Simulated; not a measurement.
**Run report: C2H9NSi2, geometry relaxation**

System: C2H9NSi2, SMILES C=N[SiH](C)[SiH3].
Method: RKS PBE0-D4/STO-3G.

It belongs to a series of runs on one base structure; here: end point A relaxed. Figures and captions count atoms from 1; the log counts them from 0 in places.

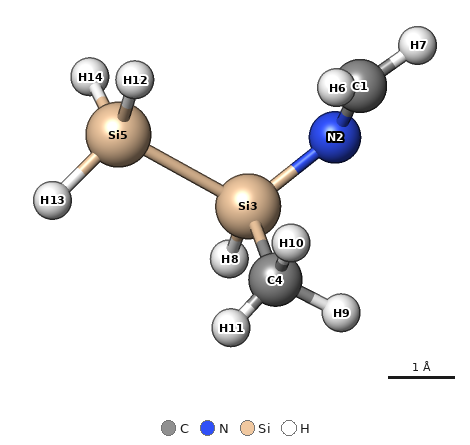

*The input geometry (ball-and-stick view, seen at an oblique angle; atoms are numbered from 1 in the order of the input).*

Bond lengths as drawn: C–H 1.02 to 1.16 Å, C–N 1.31 Å, C–Si 1.87 Å, H–Si 1.46 to 1.53 Å, N–Si 1.73 Å and Si–Si 2.36 Å.

## Input file
```yaml
crystal:
  periodic: [false, false, false]
  atoms:
    - { symbol: C, position_ang: [-1.5425, -0.8281, 1.3879] }
    - { symbol: "N", position_ang: [-1.6744, -0.7359, 0.0914] }
    - { symbol: Si, position_ang: [-0.387, -0.0026, -0.8048] }
    - { symbol: C, position_ang: [-0.1298, 1.75, -0.1994] }
    - { symbol: Si, position_ang: [1.6916, -1.088, -0.5735] }
    - { symbol: H, position_ang: [-0.7487, -0.3822, 1.9779] }
    - { symbol: H, position_ang: [-2.3903, -1.2392, 1.9494] }
    - { symbol: H, position_ang: [-0.7037, 0.019, -2.2303] }
    - { symbol: H, position_ang: [-1.1529, 2.2867, -0.2477] }
    - { symbol: H, position_ang: [0.101, 1.7886, 0.8785] }
    - { symbol: H, position_ang: [0.528, 2.2941, -0.7579] }
    - { symbol: H, position_ang: [2.0747, -1.1149, 0.9049] }
    - { symbol: H, position_ang: [2.7072, -0.3113, -1.297] }
    - { symbol: H, position_ang: [1.6139, -2.4655, -1.0505] }
basis:
  gaussian: { orbitals: STO-3G }
hamiltonian:
  xc: pbe0
  dispersion: d4
relax:
  f_tol: 0.015
  max_steps: 40
```

Launched with:
```bash
dft run input.yaml --threads 1 --pin off --max-ram 2048MiB --backend cpu --events-out ev --progress --plain --runs-dir out
```

## What the program printed
```
The last accepted step is kept in [file] (removed where the run ends without a failure and the disk answers)
Engine: dft, x86_64-unknown-linux-gnu
Functional definition: PBE0
  parameter a = 0.25
  parameter kappa = 0.804
  parameter beta = 0.06672455060314922
  exchange = (1 - a)*pbe_x(kappa = kappa, mu = beta*pi^2/3) + a*exact_x
  correlation = pbe_c(beta = beta)
581 factors; integrals over basis functions are off by at most 1.2e-5 eV
mean field evaluation 1: about -19224.8014 eV, gradient 2.7e1 eV
mean field evaluation 2: about -19221.9202 eV, gradient 4.4e1 eV
mean field evaluation 4: about -19227.1359 eV, gradient 9.5e-1 eV
mean field evaluation 8: about -19227.0703 eV, gradient 1.1e-2 eV
mean field -19227.07028151 eV, -706.5818002691 hartree, gradient 8.2e-6 eV, S^2 0.000000; 0 other end points of the search recorded, 0 dependent functions left out
the calculation of the forces begins
reference -19227.07030134 eV, -706.5818009980 hartree; 28, 28 occupied and 14, 14 virtual orbitals, 581 factors
relax step   1: F+E_penalty+E_count = -19227.35839069 eV  Δ(F+E_penalty+E_count) = +0.000e0 eV  max|allowed force component| = 5.342e0 eV/Å  Δτ_max = 0.0000 Å  (23 SCF iters, accepted)
these checks for a lower state are left out or cut short: starts, cluster_reference, orbital_swaps, neighbouring_geometries, increment
581 factors; integrals over basis functions are off by at most 1.5e-5 eV
mean field evaluation 16: about -19227.2243 eV, gradient 4.5e-1 eV
mean field -19227.15405614 eV, -706.5848789299 hartree, gradient 2.0e-5 eV, S^2 0.000000; 0 other end points of the search recorded, 0 dependent functions left out
[... from here on the field's lines of each further geometry are left out, up to the last ...]
relax step   2: F+E_penalty+E_count = -19227.44262131 eV  Δ(F+E_penalty+E_count) = -8.423e-2 eV  max|allowed force component| = 3.597e0 eV/Å  Δτ_max = 0.1949 Å  (31 SCF iters, accepted)
relax step   3: F+E_penalty+E_count = -19227.90270780 eV  Δ(F+E_penalty+E_count) = -4.601e-1 eV  max|allowed force component| = 1.676e0 eV/Å  Δτ_max = 0.1582 Å  (25 SCF iters, accepted)
relax step   4: F+E_penalty+E_count = -19227.73284640 eV  Δ(F+E_penalty+E_count) = +1.699e-1 eV  max|allowed force component| = 2.982e0 eV/Å  Δτ_max = 0.1571 Å  (25 SCF iters, rejected (line search))
relax step   5: F+E_penalty+E_count = -19227.98527655 eV  Δ(F+E_penalty+E_count) = -8.257e-2 eV  max|allowed force component| = 4.431e-1 eV/Å  Δτ_max = 0.0488 Å  (25 SCF iters, accepted)
relax step   6: F+E_penalty+E_count = -19227.98986816 eV  Δ(F+E_penalty+E_count) = -4.592e-3 eV  max|allowed force component| = 1.458e-1 eV/Å  Δτ_max = 0.0678 Å  (26 SCF iters, accepted)
relax step   7: F+E_penalty+E_count = -19227.99378371 eV  Δ(F+E_penalty+E_count) = -3.916e-3 eV  max|allowed force component| = 1.744e-1 eV/Å  Δτ_max = 0.1500 Å  (25 SCF iters, accepted)
relax step   8: F+E_penalty+E_count = -19227.99598366 eV  Δ(F+E_penalty+E_count) = -2.200e-3 eV  max|allowed force component| = 9.592e-2 eV/Å  Δτ_max = 0.0300 Å  (26 SCF iters, accepted)
relax step   9: F+E_penalty+E_count = -19227.99802526 eV  Δ(F+E_penalty+E_count) = -2.042e-3 eV  max|allowed force component| = 1.069e-1 eV/Å  Δτ_max = 0.1130 Å  (25 SCF iters, accepted)
relax step  10: F+E_penalty+E_count = -19228.00253637 eV  Δ(F+E_penalty+E_count) = -4.511e-3 eV  max|allowed force component| = 9.548e-2 eV/Å  Δτ_max = 0.1706 Å  (25 SCF iters, accepted)
relax step  11: F+E_penalty+E_count = -19227.99855868 eV  Δ(F+E_penalty+E_count) = +3.978e-3 eV  max|allowed force component| = 7.405e-1 eV/Å  Δτ_max = 0.1953 Å  (25 SCF iters, rejected (line search))
relax step  12: F+E_penalty+E_count = -19228.00718678 eV  Δ(F+E_penalty+E_count) = -4.650e-3 eV  max|allowed force component| = 8.825e-2 eV/Å  Δτ_max = 0.0976 Å  (25 SCF iters, accepted)
relax step  13: F+E_penalty+E_count = -19228.01050270 eV  Δ(F+E_penalty+E_count) = -3.316e-3 eV  max|allowed force component| = 1.984e-1 eV/Å  Δτ_max = 0.0971 Å  (25 SCF iters, accepted)
relax step  14: F+E_penalty+E_count = -19228.01140714 eV  Δ(F+E_penalty+E_count) = -9.044e-4 eV  max|allowed force component| = 4.704e-1 eV/Å  Δτ_max = 0.1463 Å  (25 SCF iters, accepted)
relax step  15: F+E_penalty+E_count = -19228.00682262 eV  Δ(F+E_penalty+E_count) = +4.585e-3 eV  max|allowed force component| = 7.394e-1 eV/Å  Δτ_max = 0.1320 Å  (25 SCF iters, rejected (line search))
relax step  16: F+E_penalty+E_count = -19228.01907169 eV  Δ(F+E_penalty+E_count) = -7.665e-3 eV  max|allowed force component| = 1.727e-1 eV/Å  Δτ_max = 0.0660 Å  (25 SCF iters, accepted)
relax step  17: F+E_penalty+E_count = -19228.02373375 eV  Δ(F+E_penalty+E_count) = -4.662e-3 eV  max|allowed force component| = 5.779e-2 eV/Å  Δτ_max = 0.1000 Å  (25 SCF iters, accepted)
relax step  18: F+E_penalty+E_count = -19228.02686384 eV  Δ(F+E_penalty+E_count) = -3.130e-3 eV  max|allowed force component| = 3.015e-1 eV/Å  Δτ_max = 0.1450 Å  (25 SCF iters, accepted)
relax step  19: F+E_penalty+E_count = -19228.02740584 eV  Δ(F+E_penalty+E_count) = -5.420e-4 eV  max|allowed force component| = 2.589e-1 eV/Å  Δτ_max = 0.0630 Å  (25 SCF iters, accepted)
relax step  20: F+E_penalty+E_count = -19228.02465084 eV  Δ(F+E_penalty+E_count) = +2.755e-3 eV  max|allowed force component| = 2.159e-1 eV/Å  Δτ_max = 0.1171 Å  (25 SCF iters, rejected (line search))
relax step  21: F+E_penalty+E_count = -19228.03000171 eV  Δ(F+E_penalty+E_count) = -2.596e-3 eV  max|allowed force component| = 7.881e-2 eV/Å  Δτ_max = 0.0576 Å  (26 SCF iters, accepted)
relax step  22: F+E_penalty+E_count = -19228.03102912 eV  Δ(F+E_penalty+E_count) = -1.027e-3 eV  max|allowed force component| = 2.627e-2 eV/Å  Δτ_max = 0.0403 Å  (25 SCF iters, accepted)
relax step  23: F+E_penalty+E_count = -19228.03118629 eV  Δ(F+E_penalty+E_count) = -1.572e-4 eV  max|allowed force component| = 1.230e-2 eV/Å  Δτ_max = 0.0253 Å  (26 SCF iters, accepted)
relax step  24: F+E_penalty+E_count = -19228.03125443 eV  Δ(F+E_penalty+E_count) = -6.814e-5 eV  max|allowed force component| = 3.427e-2 eV/Å  Δτ_max = 0.0234 Å  (26 SCF iters, accepted)
relax step  25: F+E_penalty+E_count = -19228.03126362 eV  Δ(F+E_penalty+E_count) = -9.187e-6 eV  max|allowed force component| = 3.350e-2 eV/Å  Δτ_max = 0.0055 Å  (22 SCF iters, accepted)
relax step  26: F+E_penalty+E_count = -19228.03128210 eV  Δ(F+E_penalty+E_count) = -1.848e-5 eV  max|allowed force component| = 1.779e-2 eV/Å  Δτ_max = 0.0018 Å  (17 SCF iters, accepted)
the calculation of the forces begins
reference -19227.74786741 eV, -706.6067010918 hartree; 28, 28 occupied and 14, 14 virtual orbitals, 583 factors
relax step  27: F+E_penalty+E_count = -19228.03128718 eV  Δ(F+E_penalty+E_count) = -5.086e-6 eV  max|allowed force component| = 1.645e-3 eV/Å  Δτ_max = 0.0023 Å  (17 SCF iters, accepted)
583 factors; integrals over basis functions are off by at most 1.5e-5 eV
mean field evaluation 192: about -19227.7478 eV, gradient 7.9e-5 eV
```

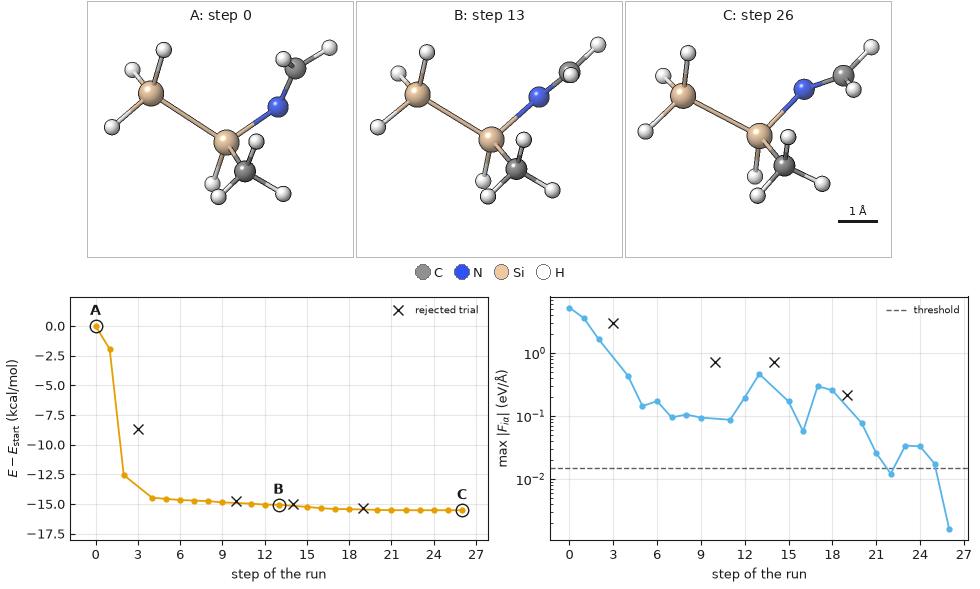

*Frames of the relaxation (ball-and-stick view, seen at a tilt) above the curves, on which the letters mark them (the first geometry is step 0 here and step 1 in the log).*

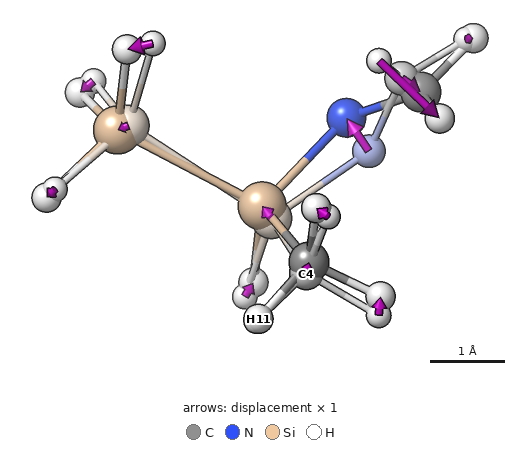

*Start (faint) and end (solid) with the displacements as pink arrows, at true length (ball-and-stick view, seen at a tilt). The two geometries are laid on each other by the best rigid fit.*

The energy falls by 15.5 kcal/mol in 26 geometry steps. Largest force component: 5.3 eV/Å at the start, 0.0016 eV/Å at the end. The line search rejected the trial steps at points 3, 10, 14, 19 (counted from 0) and went back. H6 moves most after the best rigid fit: 1.15 Å. Largest moves by element: H 1.15 Å, N 0.55 Å, C 0.32 Å, Si 0.23 Å. Among the contacts that change: Si3–Si5 2.356 → 2.250 Å, N2–Si3 1.732 → 1.818 Å, Si5–H12 1.527 → 1.443 Å, C4–H11 1.020 → 1.094 Å. Among the angles that change: N2–Si3–Si5 114.2° → 107.7°, C4–Si3–Si5 106.2° → 112.1°, H9–C4–H10 102.1° → 107.9°. (Atoms are counted from 1 in the order of the input.)

```
mean field -19227.74784743 eV, -706.6067003576 hartree, gradient 7.9e-5 eV, S^2 0.000000; 1 other end points of the search recorded, 0 dependent functions left out
the calculation of the forces begins
reference -19227.74786741 eV, -706.6067010918 hartree; 28, 28 occupied and 14, 14 virtual orbitals, 583 factors
Total energy: -19228.03130716 eV, -706.6171173104 hartree
Atom 0 at    -1.807769    -0.647575     1.366674 Å, force    -0.001145     0.000420     0.000519 eV/Å
Atom 1 at    -1.344494    -1.137265     0.262744 Å, force     0.001027    -0.000324    -0.000527 eV/Å
Atom 2 at    -0.208190    -0.087171    -0.692558 Å, force    -0.000366    -0.000087    -0.000162 eV/Å
Atom 3 at    -0.117688     1.674726    -0.057971 Å, force    -0.001645     0.000511    -0.000410 eV/Å
Atom 4 at     1.806804    -1.088840    -0.697602 Å, force    -0.000010     0.000048     0.000321 eV/Å
Atom 5 at    -1.598342     0.353968     1.796088 Å, force     0.000651     0.000744     0.000015 eV/Å
Atom 6 at    -2.495623    -1.258683     1.980528 Å, force    -0.000166    -0.000766    -0.000138 eV/Å
Atom 7 at    -0.766567    -0.059648    -2.026990 Å, force    -0.000079    -0.000068    -0.000028 eV/Å
Atom 8 at    -1.107497     2.140006    -0.024999 Å, force     0.000258    -0.000852    -0.000034 eV/Å
Atom 9 at     0.313195     1.729312     0.946023 Å, force     0.000774     0.000475     0.000409 eV/Å
Atom 10 at     0.509839     2.279539    -0.720002 Å, force     0.000923    -0.000018     0.000396 eV/Å
Atom 11 at     2.331963    -1.196901     0.642132 Å, force    -0.000125     0.000091    -0.000176 eV/Å
Atom 12 at     2.743100    -0.317817    -1.480471 Å, force    -0.000089     0.000035    -0.000205 eV/Å
Atom 13 at     1.728371    -2.412952    -1.264696 Å, force    -0.000008    -0.000211     0.000019 eV/Å
Dipole moment:     0.150041     0.317250     0.046424 e Å
```

## Trajectory as extended XYZ (Å, eV, eV/Å), 7 of the 27 frames kept, from step=1 to step=27
```
14
Properties=species:S:1:pos:R:3:forces:R:3 step=1 energy=-19227.35839
C    -1.5425   -0.8281    1.3879   -1.1409   0.4896  -1.8769
N    -1.6744   -0.7359    0.0914   -1.4663  -1.3892   1.8261
Si   -0.3870   -0.0026   -0.8048    3.7818   0.3963  -1.3076
C    -0.1298    1.7500   -0.1994   -5.3416  -0.7581   2.4462
Si    1.6916   -1.0880   -0.5735   -0.8308   0.5921   1.4158
H    -0.7487   -0.3822    1.9779    0.8555   0.0920   0.6899
H    -2.3903   -1.2392    1.9494   -0.0394  -0.2956   0.4041
H    -0.7037    0.0190   -2.2303   -0.2390   0.0149   0.4328
H    -1.1529    2.2867   -0.2477    1.9066  -0.8376  -0.1762
H     0.1010    1.7886    0.8785    0.4673  -0.1099  -0.4918
H     0.5280    2.2941   -0.7579    2.5829   1.8955  -1.8461
H     2.0747   -1.1149    0.9049   -0.3902  -0.0062  -1.8257
H     2.7072   -0.3113   -1.2970   -0.3671  -0.4938   0.2523
H     1.6139   -2.4655   -1.0505    0.2212   0.4099   0.0572
14
Properties=species:S:1:pos:R:3:forces:R:3 step=5 energy=-19227.98528
C    -1.5497   -0.8559    1.3702   -0.2522   0.0144   0.1020
N    -1.6729   -0.7992    0.0772    0.0922  -0.0729   0.4431
Si   -0.3057    0.0317   -0.7954    0.1445   0.0546  -0.0595
C    -0.1749    1.8072   -0.2077   -0.1998  -0.0096   0.0835
Si    1.6413   -1.0746   -0.5269    0.0005   0.0301   0.0199
H    -0.7231   -0.4490    2.0081   -0.2022  -0.1405  -0.2953
H    -2.3592   -1.3424    1.9646    0.2889   0.1436  -0.1921
H    -0.6845    0.0518   -2.1912   -0.0246  -0.0209   0.0236
H    -1.1493    2.3082   -0.2662    0.1163  -0.0439  -0.0163
H     0.1687    1.8733    0.8298    0.0080  -0.0198  -0.0354
H     0.5264    2.3662   -0.8314    0.0606   0.0569  -0.0290
H     2.0216   -1.1265    0.8668   -0.0296   0.0091  -0.0553
H     2.6888   -0.3911   -1.2488    0.0095  -0.0284   0.0120
H     1.5596   -2.4290   -1.0201   -0.0121   0.0273  -0.0012
14
Properties=species:S:1:pos:R:3:forces:R:3 step=10 energy=-19228.00254
C    -1.5971   -0.7861    1.3919   -0.0175   0.0016  -0.0275
N    -1.5694   -0.9295    0.1063    0.0663   0.0130  -0.0714
Si   -0.2843    0.0027   -0.7934   -0.0332  -0.0144   0.0684
C    -0.1685    1.7663   -0.1702   -0.0159  -0.0426   0.0206
Si    1.6792   -1.0788   -0.5892    0.0146  -0.0087  -0.0136
H    -0.9404   -0.1483    2.0222   -0.0155  -0.0019  -0.0518
H    -2.3532   -1.3497    1.9672   -0.0220   0.0026   0.0955
H    -0.7328    0.0332   -2.1675    0.0150  -0.0029  -0.0026
H    -1.1259    2.2832   -0.2818   -0.0082   0.0191   0.0142
H     0.1146    1.8047    0.8861   -0.0063   0.0119  -0.0118
H     0.5813    2.3263   -0.7364    0.0205   0.0190  -0.0122
H     2.0600   -1.1505    0.8009    0.0106  -0.0050   0.0014
H     2.7218   -0.3791   -1.3013    0.0000   0.0014  -0.0041
H     1.6019   -2.4237   -1.1060   -0.0085   0.0068  -0.0051
14
Properties=species:S:1:pos:R:3:forces:R:3 step=14 energy=-19228.01141
C    -1.6704   -0.7218    1.3831    0.1076  -0.0066  -0.2386
N    -1.4947   -1.0240    0.1302    0.0560   0.1294   0.4704
Si   -0.2510   -0.0300   -0.7582   -0.0542  -0.0135  -0.1240
C    -0.1649    1.7308   -0.1205    0.0437   0.0095   0.0035
Si    1.7286   -1.0962   -0.6395   -0.0029   0.0483   0.1213
H    -1.1749    0.0923    1.9664   -0.1132  -0.1951  -0.1913
H    -2.3838   -1.3207    1.9809   -0.0118   0.0558  -0.0193
H    -0.7079    0.0122   -2.1296   -0.0388   0.0156   0.0074
H    -1.1421    2.2206   -0.1805    0.0167  -0.0214   0.0011
H     0.1699    1.7769    0.9200    0.0043   0.0022  -0.0031
H     0.5386    2.3177   -0.7202   -0.0157  -0.0077   0.0124
H     2.1483   -1.1756    0.7397    0.0458  -0.0278  -0.0282
H     2.7414   -0.3754   -1.3740   -0.0135   0.0003  -0.0027
H     1.6500   -2.4360   -1.1689   -0.0240   0.0112  -0.0090
14
Properties=species:S:1:pos:R:3:forces:R:3 step=18 energy=-19228.02686
C    -1.7476   -0.6754    1.3739    0.1413   0.0431  -0.1728
N    -1.4009   -1.0996    0.1972   -0.0951   0.1189   0.3015
Si   -0.2288   -0.0639   -0.7304    0.0166   0.0012   0.0079
C    -0.1376    1.6946   -0.0868    0.0016   0.0183   0.0236
Si    1.7729   -1.0911   -0.6680    0.0037   0.0097  -0.0163
H    -1.4201    0.2628    1.8797   -0.0619  -0.1579  -0.1269
H    -2.4445   -1.2831    1.9797   -0.0182  -0.0106   0.0061
H    -0.7502   -0.0265   -2.0793    0.0055  -0.0030   0.0048
H    -1.1254    2.1669   -0.0781    0.0261  -0.0089  -0.0025
H     0.2651    1.7403    0.9300   -0.0055   0.0021  -0.0292
H     0.5139    2.2980   -0.7273   -0.0164  -0.0109   0.0104
H     2.2494   -1.1979    0.6903   -0.0013   0.0022  -0.0077
H     2.7447   -0.3362   -1.4229    0.0033  -0.0054   0.0026
H     1.6963   -2.4180   -1.2290    0.0005   0.0014  -0.0013
14
Properties=species:S:1:pos:R:3:forces:R:3 step=23 energy=-19228.03119
C    -1.8000   -0.6513    1.3671    0.0100   0.0058  -0.0114
N    -1.3545   -1.1331    0.2522    0.0077   0.0099  -0.0040
Si   -0.2111   -0.0843   -0.6978   -0.0094  -0.0123  -0.0001
C    -0.1211    1.6769   -0.0610    0.0024   0.0001   0.0007
Si    1.8026   -1.0893   -0.6931   -0.0044   0.0030   0.0017
H    -1.5709    0.3416    1.8064   -0.0070   0.0008   0.0056
H    -2.4905   -1.2599    1.9800   -0.0026  -0.0043   0.0019
H    -0.7622   -0.0541   -2.0355    0.0014  -0.0013   0.0102
H    -1.1108    2.1422   -0.0271   -0.0034  -0.0027  -0.0025
H     0.3100    1.7309    0.9429    0.0028  -0.0010   0.0010
H     0.5061    2.2822   -0.7228    0.0021   0.0026   0.0002
H     2.3219   -1.1961    0.6491   -0.0010   0.0004  -0.0016
H     2.7433   -0.3209   -1.4732    0.0010  -0.0002  -0.0009
H     1.7242   -2.4142   -1.2582    0.0004  -0.0009  -0.0009
14
Properties=species:S:1:pos:R:3:forces:R:3 step=27 energy=-19228.03129
C    -1.8078   -0.6476    1.3667   -0.0011   0.0004   0.0005
N    -1.3445   -1.1373    0.2627    0.0010  -0.0003  -0.0005
Si   -0.2082   -0.0872   -0.6926   -0.0004  -0.0001  -0.0002
C    -0.1177    1.6747   -0.0580   -0.0016   0.0005  -0.0004
Si    1.8068   -1.0888   -0.6976    0.0000   0.0000   0.0003
H    -1.5983    0.3540    1.7961    0.0007   0.0007   0.0000
H    -2.4956   -1.2587    1.9805   -0.0002  -0.0008  -0.0001
H    -0.7666   -0.0596   -2.0270   -0.0001  -0.0001   0.0000
H    -1.1075    2.1400   -0.0250    0.0003  -0.0009   0.0000
H     0.3132    1.7293    0.9460    0.0008   0.0005   0.0004
H     0.5098    2.2795   -0.7200    0.0009   0.0000   0.0004
H     2.3320   -1.1969    0.6421   -0.0001   0.0001  -0.0002
H     2.7431   -0.3178   -1.4805   -0.0001   0.0000  -0.0002
H     1.7284   -2.4130   -1.2647    0.0000  -0.0002   0.0000
```

## Results in brief

```tsv
quantity	value
outcome	converged
total energy	−19228.0313 eV
mean-field energy	−19227.7479 eV
largest force (length of the vector) at the end	0.002 eV/Å
hardware	1 thread of Intel Xeon (Granite Rapids), 128 GiB of memory available, shared host
wall time	56 s
peak memory	0.15 GiB
```
